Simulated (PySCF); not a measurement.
```xyz
11
charge 0, multiplicity 1
C     2.3549    0.7654   -0.7278
C     1.5004   -0.0459   -0.4424
C     0.5084   -1.0153   -0.1082
F     0.9607   -2.2698   -0.0951
C    -0.7787   -0.7662    0.1639
C    -1.3935    0.5873    0.1478
F    -1.9987    0.8550    1.3524
H     3.1145    1.4844   -0.9764
H    -1.4186   -1.6204    0.4036
H    -0.6374    1.3624   -0.0573
H    -2.1678    0.6414   -0.6387
```

Work out the structure from the coordinates.

Formula C5H4F2. As SMILES it reads `C#C/C(F)=C\CF`. It has no ring. Among its groups: alkene, alkyne, C–F bond. This geometry has C1 symmetry. Coordination: 2 C linear; 2 C trigonal planar; 1 C tetrahedral.

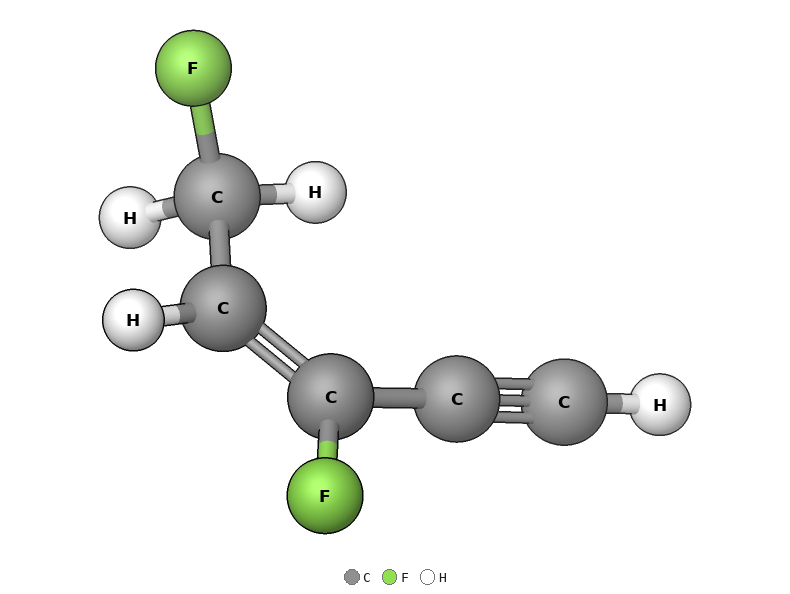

Figure made from data computed with PySCF.

Run time: the PySCF run behind this (11 atoms in its input) took 51 s on one thread of Arm Neoverse V2, with a peak memory of 0.61 GiB. The host was shared, so the time is rough.
